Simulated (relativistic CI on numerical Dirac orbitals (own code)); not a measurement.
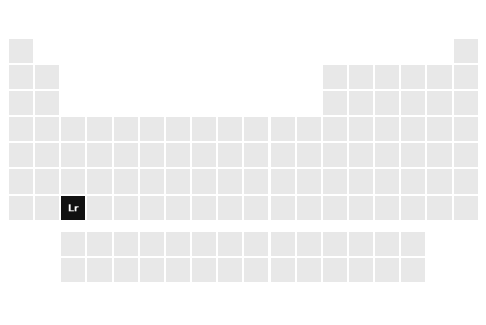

**Figure 1.** The place of lawrencium in the periodic table.

## Run report: Lr²⁺, relativistic CI calculation

System: Lr²⁺.
Method: Dirac-Coulomb-Breit CI, KLI orbitals optimised for each configuration, model QED (radiative potential, 1s self-energy scaled to tabulated hydrogen-like ionisation energies), numerical settings as typed (relativistic CI on numerical Dirac orbitals, in-house).

## Input file
```
atom Lr  Z=103  charge=2  electrons=101
nucleus A=266  rms_radius_fm=5.9465
hamiltonian dirac-coulomb  breit=on  qed=on  c_scale=0.05
orbitals kli  potential=per-configuration
slater_scale 1
correlation none
mixing on
grid step=0.0125 r_max=107.9
scf mixing=0.4 start=green max_iterations=78 tolerance=2e-08 node_fill=0.05
configurations
  [Rn] 5f14 7s
  [Rn] 5f14 6d
  [Rn] 5f14 7p
  [Rn] 5f14 7d
  [Rn] 5f14 7f
end
```

The run was one of a batch that the task file lists, launched with:
```bash
python <driver script> task.json out
```

The program writes its results to a structured record and prints no log; tables and figures of this report are taken from that record.

## What the run reported

| quantity | value |
| --- | --- |
| outcome | not converged |
| hardware | 1 CPU thread, shared host |

## Diagnosis

The input is odd on purpose: speed of light. The run did not meet its convergence test, so its last values are not results. Limits: SCF of 1s2 2s2 2p6 3s2 3p6 3d10 4s2 4p6 4d10 4f14 5s2 5p6 5d10 5f14 6s2 6p6 7s stopped: an orbital could not be found.
